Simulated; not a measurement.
# Angle-resolved view of WS2 on MoS2, part 2 of 3

Aim: the bands of WS2 on MoS2, sorted by sheet, and how their edges line up. Spin–orbit coupling is left out of the bands unless a step names it.

DFT, PBE, plane-wave PAW, default files, scalar-relativistic.

So far, gap on the k-mesh (eV): step 2 (relaxing the atoms) 1.41.

**3. Bands by sheet**

The two sheets share one cell, so nothing needs unfolding; each state is weighed by the sheet it lies on.

Input file input.yaml:

```yaml
crystal:
  lattice:
    - [3.159, 0.0, 0.0]
    - [-1.5795, 2.7357742506, 0.0]
    - [0.0, 0.0, 23.3615070246]
  atoms:
    - { symbol: S, position: [0.0, 0.0, 0.7094353518] }
    - { symbol: W, position: [0.6666666667, 0.3333333333, 0.6419726949] }
    - { symbol: S, position: [0.0, 0.0, 0.5745825496] }
    - { symbol: S, position: [0.0, 0.0, 0.4236038849] }
    - { symbol: Mo, position: [0.6666666667, 0.3333333333, 0.3566636807] }
    - { symbol: S, position: [0.0, 0.0, 0.289646055] }
kpoints:
  mp_grid: { grid: [12, 12, 1] }
scf:
  occupations: { method: fermi_dirac, width: 0.02 }
  n_extra_bands: 8
hamiltonian:
  xc: pbe
  pseudopotentials: { kind: paw }
output:
  forces: true
  write_potential: true
  volumetric_format: []
  efg: { contact_densities: true }
  dos:
    projected: true
    de: 0.05
    e_range: [-30, 12]
    method: { smearing: { sigma: 0.12, scheme: gaussian } }
  eigenstates:
    kpoints:
      - [0.33333333, 0.33333333, 0.0]
      - [0.31666667, 0.31666667, 0.0]
      - [0.3, 0.3, 0.0]
      - [0.28333333, 0.28333333, 0.0]
      - [0.26666667, 0.26666667, 0.0]
      - [0.25, 0.25, 0.0]
      # [... 40 more points ...]
      - [0.36666667, 0.26666667, 0.0]
      - [0.35, 0.3, 0.0]
    e_range: [-6.0, 4.0]
    unfold:
      supercell_matrix: [[1, 0, 0], [0, 1, 0], [0, 0, 1]]
      layers: { axis: 3, edges: [8.0e-06, 0.499096, 0.999073] }
efield:
  axis: 3
  dipole_correction: true
```

The run is started by

```console
$ dft run input.yaml --threads 4 --pin off --max-ram 12288MiB --backend cpu --events-out ev --progress --plain --runs-dir out
```

Numbers of over 12 decimals in the logs are rounded to 6 here.

What it wrote:

```text
[...]
Mo, W: output.efg is read without spin–orbit coupling, which moves field gradients at and beside such atoms by some per cent and up to a factor of two; PAW files take it under magnetization.noncollinear and magnetization.spin_orbit
[...]
Crystal: 6 atoms, lattice volume = 201.897 Å³
Basis set: ecut = 420 eV, 3883 PW (Γ), exchange–correlation on 48×48×320 points (8 copies of the dense FFT grid, shifted against one another)
Bands: 34, of which v1, the nominal top of the filled ones, is band 26 counted from 1 (25 counted from 0)
Symmetry: 6 space group operations
[...]
k-points: 19 of 144 (time reversal used)
[...]
SCF iter   1: F=—  HF=-18954.188360 eV  |F-HF|=—  |Δ(HF+E_count)|=         —  Δρ=4.24e-3  dr2=5.87e-2  ethr=1.77e-3  p=0.008 e·Å  D=7.42e-3 V/Å  ΔV_dip=-0.17 eV  dr2_dipole=1.16e-4  V_vac-E_F(+/−)=4.87/5.05 eV  ⟨swp⟩=10.5  Hψ=3667  notcnv=0
[...]
SCF iter  10: F=-18954.195844 eV  HF=-18954.195844 eV  |F-HF|=8.55e-8  |Δ(HF+E_count)|=   4.16e-7  Δρ=3.29e-6  dr2=1.18e-8  ethr=1.92e-10  p=0.001 e·Å  D=7.96e-4 V/Å  ΔV_dip=-0.02 eV  dr2_dipole=5.58e-10  V_vac-E_F(+/−)=4.87/4.89 eV  ⟨swp⟩=18.4  Hψ=5784  notcnv=0
SCF 1 converged in 10 iterations: F = -18954.195844 eV  dr2 = 1.18e-8
[...]
NSCF: frozen V_eff on 48 k-points
efield: sawtooth ramp at fractional position 0.9495 (kept from the solve that this one continues, or follows in the run), width 0.1000; the density the first Hamiltonian is built on has a dipole p = 0.001 e·Å; the dipole correction subtracts the counter field D = 7.96e-4 V/Å, which shifts the + side's vacuum level by -0.02 eV against the − side's; the planar-averaged density in the ramp window peaks in size at 3.0e-6 e/Å³
[...]
SCF converged after 10 iterations
Free energy (F): -18954.195844 eV
[...]
Internal energy: -18954.195844 eV  (E = F + TS)
E sigma→0 (E₀):  -18954.195844 eV
Fermi energy:    3.839922 eV
Dipole field:    D = 0.000828 V/Å  (p = 0.000924 e·Å, saw-weighted, corrected)
Work function:   Φ+ = 4.8667 eV   Φ− = 4.8861 eV
[...]
--- Forces (eV/Å), atoms counted from 1 ---
  atom   1  S      0.00000000     0.00000000     0.11042207
  atom   2  W      0.00000000    -0.00000000     0.05484245
  atom   3  S      0.00000000     0.00000000    -0.00736516
  atom   4  S     -0.00000000     0.00000000     0.00746305
  atom   5  Mo    -0.00000000     0.00000000    -0.05264238
  atom   6  S     -0.00000000     0.00000000    -0.11273424
  max |Σ_I F_I| component: 1.42e-5 eV/Å
--- PAW observables at the nuclei: V_zz in 10²¹ V/m², potentials from the cell's mean, atoms counted from 1 ---
  atom   1  S  V_zz =    -4.643109   η = 0.0000   by run symmetry: allowed
            electrostatic potential = -1629.034376 V   contact ρ = 19770.452840 e/Å³
  atom   2  W  V_zz =   -16.840465   η = 0.0000   by run symmetry: allowed
            electrostatic potential = -14796.392021 V   contact ρ = 8821986.953493 e/Å³
  atom   3  S  V_zz =    -4.546971   η = 0.0000   by run symmetry: allowed
            electrostatic potential = -1629.052762 V   contact ρ = 19770.584286 e/Å³
  atom   4  S  V_zz =    -5.513297   η = 0.0000   by run symmetry: allowed
            electrostatic potential = -1628.987936 V   contact ρ = 19771.324911 e/Å³
  atom   5  Mo V_zz =    -7.364511   η = 0.0000   by run symmetry: allowed
            electrostatic potential = -6343.413315 V   contact ρ = 595254.912255 e/Å³
  atom   6  S  V_zz =    -5.623350   η = 0.0000   by run symmetry: allowed
            electrostatic potential = -1628.967981 V   contact ρ = 19771.203692 e/Å³
--- Band table (eV; the first three rows and the last of 19) ---
  k-point 0: bands = [... 22 lower, 1.4458, 1.4458, 2.6241, 3.1426, 5.6194, 5.6194, 5.8575, 5.8575, ... 4 higher]
  k-point 1: bands = [... 22 lower, 1.4878, 1.7733, 2.5985, 3.0588, 5.4791, 5.5623, 5.7411, 5.8008, ... 4 higher]
  k-point 2: bands = [... 22 lower, 1.4386, 1.8470, 2.4215, 2.7258, 5.0624, 5.3531, 5.4676, 5.5376, ... 4 higher]
  k-point 18: bands = [... 22 lower, 0.4145, 0.7974, 2.7893, 3.0163, 4.5495, 4.9362, 5.7898, 6.3406, ... 4 higher]
```

The job ended after 14 s (4 threads of Arm Neoverse V1, shared host; peak memory 0.68 GiB; 54 s of CPU time).

Reading the cycles: dr2 is the Hartree energy of the density residual (eV), the measure of convergence; HF is the Harris–Foulkes estimate of the energy, which meets the free energy F at convergence.

This step gave:

- free energy: -18954.1958 eV
- zero of energy: valence-band maximum
- share of occupied states in no projected shell: 0.0118 of the occupied states in the window

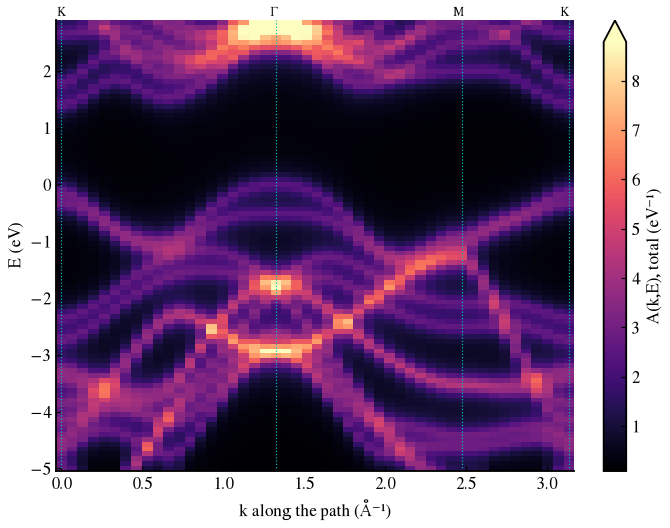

A(k,E), total over k along the path and E. Zero: valence-band maximum.

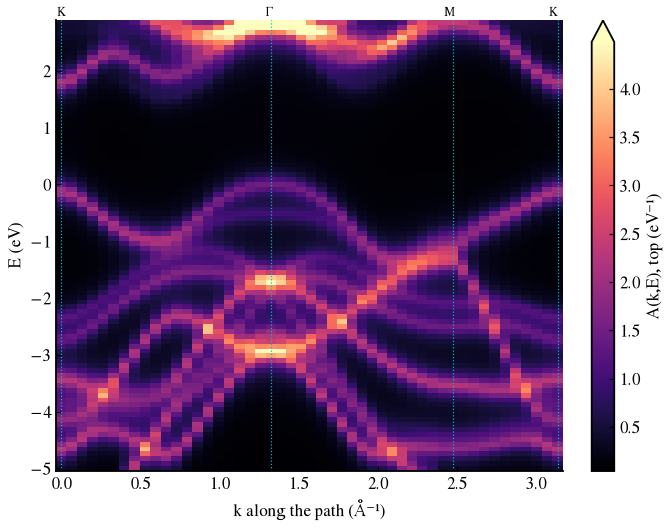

A(k,E), top over k along the path and E. Zero: valence-band maximum.

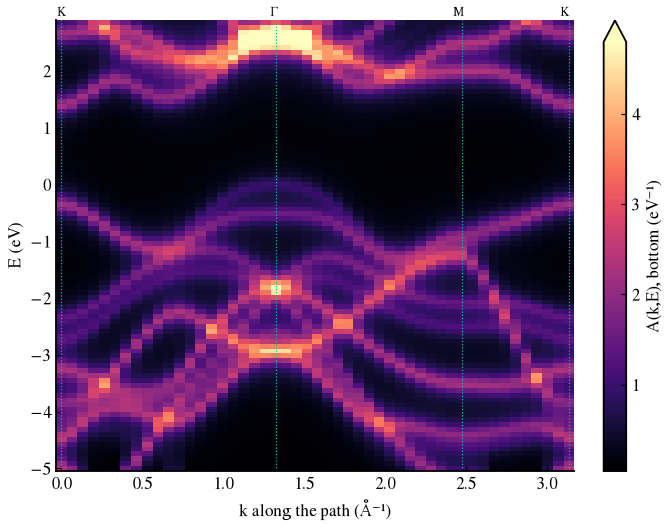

A(k,E), bottom over k along the path and E. Zero: valence-band maximum.

Peaks of A(k,E) at the labelled points: for each region the eleven nearest the zero at most, each over 6 % of that point's highest, and the highest may be left out; weight and spread sum the levels within three half widths or 0.3 eV, so near peaks share levels. Peaks of the spectral function, the first 40 of 63 rows:

| point | weight on | E (eV) | A (1/eV) | weight near the peak | rms spread of levels (eV) |
| --- | --- | --- | --- | --- | --- |
| K | total | -3.84 | 3.219 | 3 | 0.29 |
| K | total | -3.4 | 3.621 | 3 | 0.246 |
| K | total | -2.72 | 2.786 | 2 | 0.191 |
| K | total | -2.36 | 2.598 | 2 | 0.191 |
| K | total | -0.32 | 2.908 | 2 | 0.114 |
| K | total | -0.16 | 2.907 | 2 | 0.114 |
| K | total | 1.42 | 2.527 | 2 | 0.193 |
| K | total | 1.8 | 2.559 | 2 | 0.193 |
| K | total | 2.66 | 2.552 | 1 | 0 |
| K | top | -4.66 | 2.282 | 1.003 | 0.031 |
| K | top | -4.14 | 1.878 | 1.018 | 0.149 |
| K | top | -3.84 | 1.3 | 1.933 | 0.323 |
| K | top | -3.44 | 2.273 | 1.309 | 0.181 |
| K | top | -2.72 | 1.395 | 0.997 | 0.191 |
| K | top | -2.36 | 1.233 | 0.997 | 0.191 |
| K | top | -0.12 | 2.145 | 1 | 0.022 |
| K | top | 1.8 | 2.179 | 1 | 0.004 |
| K | bottom | -4.46 | 2.505 | 1.307 | 0.137 |
| K | bottom | -4.16 | 1.479 | 1.982 | 0.282 |
| K | bottom | -3.84 | 1.92 | 1.067 | 0.184 |
| K | bottom | -3.24 | 2.303 | 1 | 0.048 |
| K | bottom | -2.72 | 1.391 | 1.003 | 0.191 |
| K | bottom | -2.36 | 1.364 | 1.003 | 0.191 |
| K | bottom | -0.36 | 2.151 | 1 | 0.022 |
| K | bottom | 1.4 | 2.185 | 1 | 0.001 |
| K | bottom | 2.66 | 2.127 | 0.914 | 0 |
| Γ | total | -2.94 | 9.069 | 5 | 0.125 |
| Γ | total | -1.78 | 8.897 | 5 | 0.077 |
| Γ | total | -0.52 | 2.511 | 1 | 0 |
| Γ | total | 0 | 2.442 | 1 | 0 |
| Γ | total | 2.8 | 10.31 | 8 | 0.173 |
| Γ | top | -2.94 | 4.562 | 2.585 | 0.133 |
| Γ | top | -1.7 | 4.69 | 2.415 | 0.075 |
| Γ | top | -0.52 | 0.982 | 0.359 | 0 |
| Γ | top | 0 | 1.493 | 0.64 | 0 |
| Γ | bottom | -2.92 | 4.511 | 2.415 | 0.116 |
| Γ | bottom | -1.82 | 5.36 | 2.585 | 0.035 |
| Γ | bottom | -0.52 | 1.529 | 0.641 | 0 |
| Γ | bottom | 0 | 0.95 | 0.36 | 0 |
| Γ | bottom | 2.5 | 5.502 | 3.973 | 0.122 |

The DOS has structure finer than the step of the table below, so its rows give means over 1 eV, whole bins alone (the curve runs from -16.7 to 2.57 eV). Peaks (eV: height): total -12.5: 9.22, -5.7: 6.39, -3.5: 9.65, -2.0: 7.08; S 3p -5.7: 3.75, -5.4: 3.86, -3.5: 6.15, -1.9: 5.20; Mo 4d -3.5: 1.80, -1.1: 1.86, 2.0: 3.08, 2.3: 2.89; S 3s -12.5: 7.39; W 5d -5.8: 1.12, -4.5: 1.11, -3.5: 1.33, -1.0: 1.68.

* holds the states left over by the projection beside any projected weight of its own, shared among the starred shells. DOS against E, zero at the valence-band maximum; means over each step; 7 of 9 lines; values in states/eV/cell:

| E (eV) | total | S 3p | Mo 4d | S 3s | W 5d | W 6s | Mo 5p* |
| --- | --- | --- | --- | --- | --- | --- | --- |
| -16 | 0 | 0 | 0 | 0 | 0 | 0 | 0 |
| -15 | 0.239 | 0.00766 | 7.3e-5 | 0.138 | 0.00109 | 0.0808 | 3.0e-5 |
| -14 | 1.09 | 0.0480 | 0.00782 | 0.693 | 0.0154 | 0.143 | 0.00351 |
| -13 | 5.00 | 0.153 | 0.221 | 4.04 | 0.321 | 0.0858 | 0.0254 |
| -12 | 1.67 | 0.0244 | 0.192 | 1.33 | 0.0975 | 0.00130 | 0.00694 |
| -11 | 0 | 0 | 0 | 0 | 0 | 0 | 0 |
| -10 | 0 | 0 | 0 | 0 | 0 | 0 | 0 |
| -9 | 0 | 0 | 0 | 0 | 0 | 0 | 0 |
| -8 | 0 | 0 | 0 | 0 | 0 | 0 | 0 |
| -7 | 0.208 | 0.129 | 8.4e-4 | 0.0118 | 0.0420 | 0.0211 | 0.00154 |
| -6 | 3.57 | 2.14 | 0.467 | 0.109 | 0.610 | 0.126 | 0.0289 |
| -5 | 3.87 | 2.44 | 0.566 | 0.179 | 0.514 | 0.0661 | 0.0342 |
| -4 | 5.53 | 3.42 | 0.882 | 0.281 | 0.722 | 0.0411 | 0.0544 |
| -3 | 4.35 | 2.64 | 0.835 | 0.0593 | 0.712 | 0.00826 | 0.0433 |
| -2 | 5.58 | 4.04 | 0.670 | 0.137 | 0.605 | 0.00870 | 0.0587 |
| -1 | 4.31 | 1.84 | 1.21 | 0.0620 | 1.05 | 0.0231 | 0.0551 |
| 0 | 0.583 | 0.166 | 0.133 | 0.0105 | 0.258 | 0.00273 | 0.00594 |
| 1 | 0.0979 | 0.0302 | 0.0561 | 0.00104 | 0.00486 | 5.3e-5 | 0.00179 |
| 2 | 5.37 | 1.76 | 2.31 | 0.0767 | 0.956 | 0.0272 | 0.0967 |

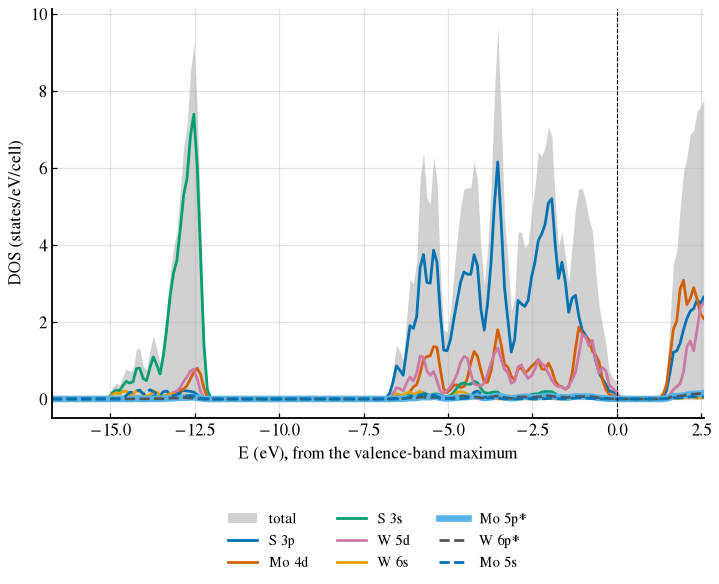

DOS against E.

This run's widths, added to any smearing of the DOS itself: Gaussian 0.3 eV, Lorentzian 0.05 eV plus 0.03 an eV of depth. Table of intensity by binding energy, zero at the valence-band maximum; values in % of the maximum within 13 eV:

| binding energy (eV) | 21.2 eV | 150 eV | 1486.7 eV | 5950 eV | 9251.7 eV |
| --- | --- | --- | --- | --- | --- |
| 0.0 | 10.6 | 5.28 | 7.47 | 5.66 | 4.56 |
| 2.5 | 76.6 | 73.5 | 44.0 | 25.7 | 20.4 |
| 5.0 | 43.5 | 46.1 | 26.5 | 16.6 | 14.0 |
| 7.5 | 1.66 | 2.05 | 1.38 | 1.07 | 0.980 |
| 10.0 | 0.331 | 1.57 | 1.52 | 1.46 | 1.46 |
| 12.5 | - | 84.9 | 92.3 | 92.2 | 92.1 |
| 15.0 | - | 6.32 | 5.75 | 6.41 | 6.92 |

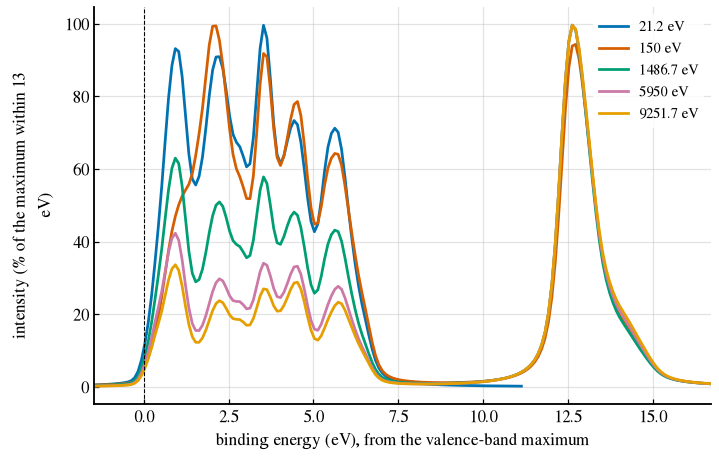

Intensity, plotted against binding energy.

Maxima picked by a test of local sharpness, so broad peaks and shoulders can be missing; peaks within 0.45 eV of a curve's cut are left out. Valence peaks, by row:

| photon energy (eV) | binding energy (eV) | height (% of the maximum within 13 eV) | main shell | its share (%) |
| --- | --- | --- | --- | --- |
| 21.2 | 5.653 | 71.35 | S 3p | 44.9 |
| 21.2 | 4.453 | 73.53 | S 3p | 49 |
| 21.2 | 3.553 | 100 | S 3p | 46.89 |
| 21.2 | 2.203 | 91.35 | S 3p | 53.63 |
| 21.2 | 0.9527 | 93.73 | W 5d | 51.44 |
| 150 | 12.7 | 94.86 | S 3s | 93.99 |
| 150 | 5.653 | 64.49 | S 3p | 85.59 |
| 150 | 4.503 | 78.96 | S 3p | 81.67 |
| 150 | 3.553 | 92.85 | S 3p | 87.88 |
| 150 | 2.103 | 100 | S 3p | 90.23 |
| 1487 | 12.65 | 100 | S 3s | 85.06 |
| 1487 | 5.653 | 43.33 | W 5d | 45.28 |
| 1487 | 4.453 | 48.25 | W 5d | 44.35 |
| 1487 | 3.553 | 58.1 | W 5d | 45.84 |
| 1487 | 2.203 | 51 | W 5d | 43.5 |
| 1487 | 0.9527 | 63.24 | W 5d | 59.91 |
| 5950 | 12.65 | 100 | S 3s | 88.36 |
| 5950 | 5.753 | 27.75 | W 5d | 65.71 |
| 5950 | 4.503 | 33.49 | W 5d | 58.62 |
| 5950 | 3.553 | 34.32 | W 5d | 69.84 |
| 5950 | 2.253 | 29.85 | W 5d | 68.16 |
| 5950 | 0.9027 | 42.37 | W 5d | 81.26 |
| 9252 | 12.65 | 100 | S 3s | 90.04 |
| 9252 | 5.753 | 23.44 | W 5d | 62.49 |
| 9252 | 4.503 | 29.04 | W 5d | 54.29 |
| 9252 | 3.553 | 27.26 | W 5d | 70.63 |
| 9252 | 2.253 | 23.79 | W 5d | 68.71 |
| 9252 | 0.9027 | 33.67 | W 5d | 82.12 |

The planar mean, electrostatic potential oscillates, so the rows of the table below give means over windows of 2.5 Å about each position, cut where the curve ends. Its maxima inside the range that stand out by 2 % of the span (Å: eV): 7.4: -6.54, 9.2: -6.61, 11.7: 5.10, 14.0: -6.92, 15.9: -6.77. Its minima: 6.9: -8.25, 8.3: -19.0, 9.8: -8.27, 13.6: -8.32, 15.0: -17.9, 16.4: -8.28.

From the valence-band maximum. Table of planar mean, electrostatic potential by z; means over each step:

| z (Å) | planar mean, electrostatic potential (eV) |
| --- | --- |
| 0.0 | 5.58 |
| 2.5 | 5.58 |
| 5.0 | 4.27 |
| 7.5 | -10.9 |
| 10.0 | -4.57 |
| 12.5 | -0.156 |
| 15.0 | -11.2 |
| 17.5 | -0.00263 |
| 20.0 | 5.56 |
| 22.5 | 5.57 |

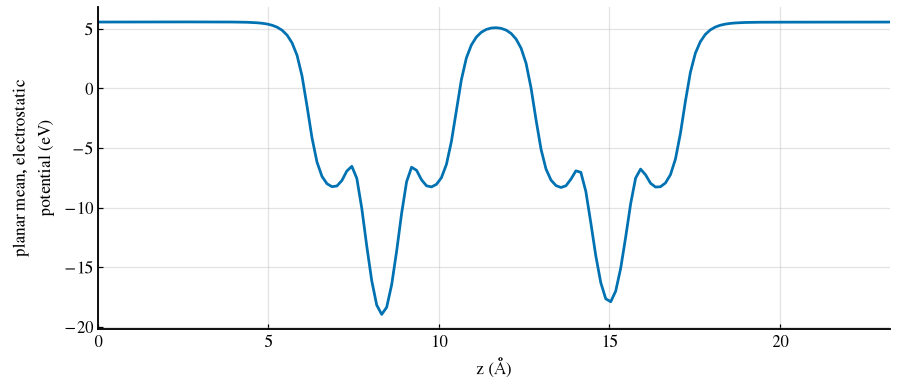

Planar mean, electrostatic potential against z.

The intensity has structure finer than the step of the table below, so its rows give means over 2 eV, whole bins alone (the curve runs from -16.7 to 1.47 eV). Peaks (eV: height): S K-beta -3.6: 91.1, -2.0: 99.8; S K-beta, E along x -3.5: 97.7; S K-beta, E along y -3.5: 97.7; S K-beta, E along z -4.3: 103, -2.0: 126; S L2,3 -12.6: 99.7.

Shapes are the site's partial DOS without matrix elements, which overweights lines from ligand s bands. Intensity against emission energy less the core level's binding energy, zero at the valence-band maximum; means over each step; values in % of the unpolarised maximum:

| emission energy less the core level's binding energy (eV) | S K-beta | S K-beta, E along x | S K-beta, E along y | S K-beta, E along z | S L2,3 | W L-beta5 | Mo L-beta2 |
| --- | --- | --- | --- | --- | --- | --- | --- |
| -14 | 2.01 | 1.84 | 1.84 | 2.35 | 26.8 | 17.9 | 9.97 |
| -12 | 2.26 | 2.07 | 2.07 | 2.64 | 43.0 | 23.0 | 16.2 |
| -10 | 1.80 | 1.82 | 1.82 | 1.76 | 1.59 | 26.1 | 8.62 |
| -8 | 5.44 | 5.80 | 5.80 | 4.71 | 0.558 | 40.6 | 14.7 |
| -6 | 47.2 | 52.0 | 52.0 | 37.6 | 2.37 | 70.0 | 52.9 |
| -4 | 80.9 | 79.4 | 79.4 | 83.8 | 5.20 | 94.6 | 91.2 |
| -2 | 83.7 | 75.1 | 75.1 | 101 | 2.54 | 96.3 | 96.5 |
| 0 | 19.2 | 15.9 | 15.9 | 25.8 | 0.590 | 69.7 | 54.7 |

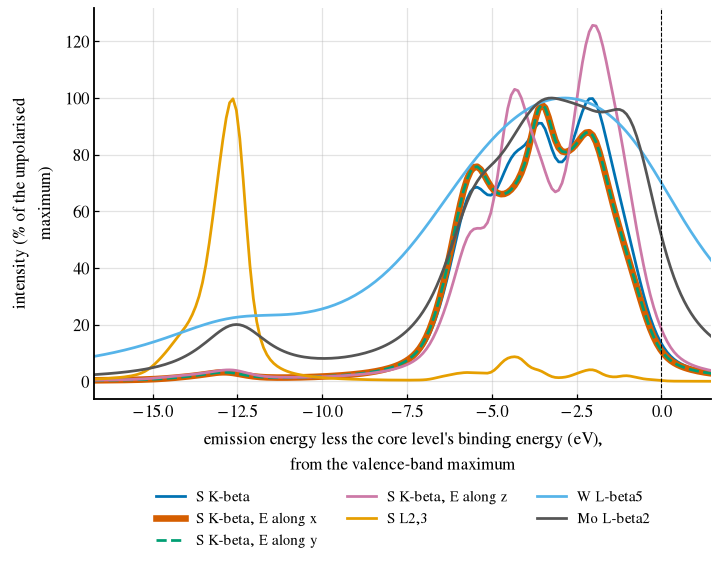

Intensity, plotted against emission energy less the core level's binding energy.

Shapes are the site's partial DOS without matrix elements, which overweights lines from ligand s bands. Emission peaks, by row:

| line | energy (eV) | height (%) |
| --- | --- | --- |
| S K-beta | -5.453 | 68.6 |
| S K-beta | -3.603 | 91.33 |
| S K-beta | -2.053 | 100 |
| S K-beta, E along x | -5.453 | 75.88 |
| S K-beta, E along x | -3.503 | 97.75 |
| S K-beta, E along x | -2.153 | 88.03 |
| S K-beta, E along y | -5.453 | 75.88 |
| S K-beta, E along y | -3.503 | 97.75 |
| S K-beta, E along y | -2.153 | 88.03 |
| S K-beta, E along z | -4.303 | 103.2 |
| S K-beta, E along z | -2.003 | 125.9 |
| S L2,3 | -12.65 | 100 |
| S L2,3 | -4.353 | 8.724 |
| W L-beta5 | -2.853 | 100 |
| Mo L-beta2 | -12.5 | 20.1 |
| Mo L-beta2 | -3.253 | 100 |
| Mo L-beta2 | -1.303 | 96.03 |

The spectra weight each projected shell by its atomic cross section (Dirac–Hartree–Slater) and angular factor, for linear light with the analyser at 0° from the polarisation. Broadening, on top of any smearing of the DOS itself: a Gaussian of 0.3 eV and a Lorentzian of 0.05 eV plus 0.03 times the binding energy (full widths), Fermi edge at 300 K. Each atom is damped by exp[−depth/(λ cos θ)], θ = 0° from the normal, λ from the universal curve. Curves are cut 10 eV under the photon energy, above any shell that the free atom's threshold puts out of reach, or at the lower edge of the window: 11.2 eV at 21.2 eV, 16.8 eV at 150 eV, 16.8 eV at 1486.7 eV, 16.8 eV at 5950 eV and 16.8 eV at 9251.7 eV. A star in tables and legends marks shells that hold the states left over by the projection (1.2 % of the filled ones), a stand-in for orbitals that the files don't project on. Dipole terms alone, which is rough above 3 keV; no background, satellites or final-state effects.

How the area divides among the shells (%):

| shell | 21.2 eV | 150 eV | 1486.7 eV | 5950 eV | 9251.7 eV |
| --- | --- | --- | --- | --- | --- |
| S 3s | 0.0 | 28.6 | 35.5 | 47.7 | 53.1 |
| S 3p | 44.6 | 63.6 | 15.7 | 4.3 | 2.9 |
| W 6s | 0.0 | 0.3 | 0.9 | 2.8 | 4.4 |
| W 5d | 36.7 | 4.1 | 33.3 | 38.8 | 34.1 |
| Mo 5s | 0.0 | 0.1 | 0.5 | 1.4 | 2.0 |
| Mo 4d | 18.4 | 3.2 | 13.9 | 4.4 | 2.8 |

(Part 2 of 3 ends here.)

[Logs are printed without paths, hosts, clocks, repeated set-up lines and the standing remarks that a program may print on its own settings, such as how far it seeks lower states.]

[Hosts, paths, dates, database ids (printed as entryN), source tags and the programs' standing remarks are cut or masked in the printed files.]

[Maps of the electrostatic potential energy from the program leave out the sawtooth potential of an applied field or a dipole correction, so their vacuum need not be flat; work functions include it.]
